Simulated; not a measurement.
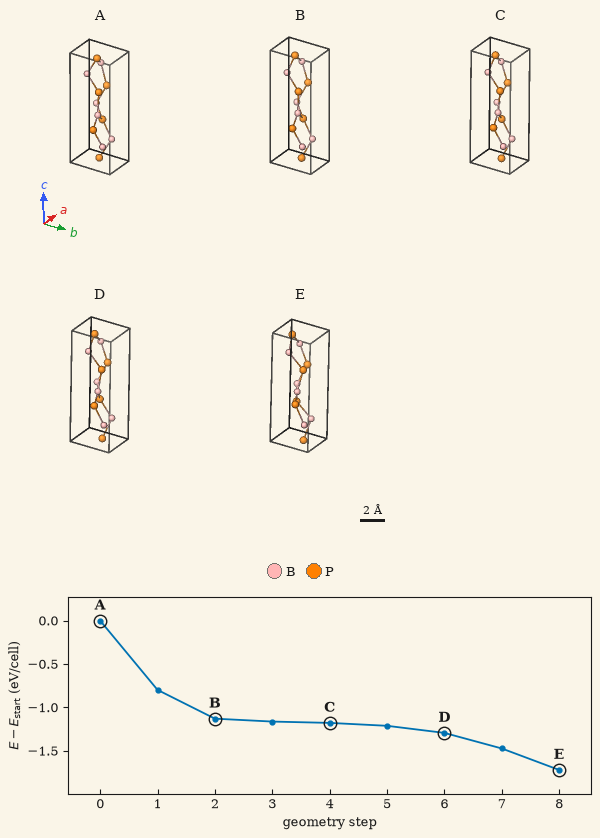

Frames of a relaxation of solid BP (a generated structure, set up in P1) (coarse preliminary run), marked on the history of the run. A ball-and-stick model of the cell of the calculation, seen from a free direction.

Theory: DFT PBE, scalar-relativistic, plane waves, PAW.

The input:
```yaml
crystal:
  lattice:
    - [5.1014652846, -0.046259755, -0.0081606072]
    - [-2.5907947654, 4.4375277142, -0.0502147695]
    - [-0.0157185685, -0.1207592229, 9.5241937303]
  atoms:
    - { symbol: B, position: [0.8386146137, 0.4135537727, 0.0814736415] }
    - { symbol: B, position: [0.5701492593, 0.4209991171, 0.4076751994] }
    - { symbol: B, position: [0.4403244797, 0.8372990325, 0.2512238011] }
    - { symbol: B, position: [0.5802286378, 0.1502670911, 0.7547857992] }
    - { symbol: B, position: [0.1679355245, 0.58453208, 0.5867044632] }
    - { symbol: B, position: [0.4320370807, 0.5701271356, 0.9215309585] }
    - { symbol: P, position: [0.6358429949, 0.271520488, 0.2471744081] }
    - { symbol: P, position: [0.2424160297, 0.6192498506, 0.0821898151] }
    - { symbol: P, position: [0.3665959263, 0.6389911977, 0.4187289683] }
    - { symbol: P, position: [0.7347312363, 0.3679435938, 0.5907899826] }
    - { symbol: P, position: [0.6213468792, 0.379993784, 0.9162962686] }
    - { symbol: P, position: [0.3697773379, 0.7455228569, 0.7414266944] }
basis:
  ecutwfc: 420
kpoints:
  mp_grid: { grid: [6, 6, 2] }
hamiltonian:
  xc: pbe
scf:
  occupations: { method: gaussian, width: 0.2 }
  lower_state_search: "off"
output:
  forces: true
  stress: true
  eigenvalues: true
relax:
  adjacent_minimum: "off"
  f_tol: 0.025
  max_steps: 60
  cell: { stress_tol: 0.25 }
```

Launched with:
```bash
dft run input.yaml --threads 1 --pin off --max-ram 2560MiB --backend cpu --events-out ev --progress --plain --runs-dir out
```

> Describe the path.

The run was cut off at its time limit before the relaxation converged, so the last structure is only a point on the way. After 8 geometry steps the energy has fallen by 1.720 eV per cell of the calculation. Largest force component: 4.3 eV/Å at the start, 0.67 eV/Å at the end. The pressure goes from 3.66 to −2.11 GPa. The largest move relative to the cell is that of P8, 0.62 Å roughly along [1 3 −1]. By element the largest moves are P 0.62 Å, B 0.26 Å. The drawn cell changes as follows: a 5.102 → 4.952 Å (−2.9 %), b 5.139 → 4.895 Å (−4.7 %), c 9.525 → 9.429 Å (−1.0 %), α 91.1° → 89.7°, β 90.2° → 89.0°, γ 120.8° → 120.5°; the volume changes by −8.2 %. Among the contacts that change: P8–P11 3.747 → 2.365 Å, P10–P12 3.591 → 2.503 Å, P7–P9 3.573 → 2.564 Å, B5–P12 1.728 → 1.924 Å. Bond angles that change, for instance: B3–P9–B5 142.1° → 125.6°, B4–P11–B6 118.0° → 103.0°, B1–P8–B3 116.5° → 102.9°. The space group stays P1 (No. 1). The run took 9.6 min on 1 thread of Arm Neoverse N1, on a shared host, peak memory 0.52 GiB. From step 0 to 2: P11 moves most (0.20 Å), volume +0.6 %, energy −1.129 eV per cell of the calculation. From step 2 to 4: P atoms move most (0.13 Å), volume −0.9 %, energy −48.9 meV per cell of the calculation. From step 4 to 6: P10 moves most (0.18 Å), volume −2.0 %, energy −0.115 eV per cell of the calculation. From step 6 to 8: P9 moves most (0.28 Å), volume −5.9 %, energy −0.427 eV per cell of the calculation.

| step | E − E(0), meV/atom | largest force component, eV/Å | pressure, GPa | volume, Å³/atom |
| --- | --- | --- | --- | --- |
| 0 | 0.00 | 4.2709 | 3.66 | 17.869 |
| 1 | -66.49 | 2.3296 | 1.81 | 17.779 |
| 2 | -94.11 | 0.4136 | -0.44 | 17.972 |
| 3 | -96.91 | 0.1245 | 0.17 | 17.893 |
| 4 | -98.19 | 0.1500 | 0.15 | 17.806 |
| 5 | -100.98 | 0.2277 | 0.01 | 17.683 |
| 6 | -107.79 | 0.3615 | -0.34 | 17.450 |
| 7 | -122.74 | 0.5108 | -1.20 | 17.064 |
| 8 | -143.36 | 0.6735 | -2.11 | 16.413 |
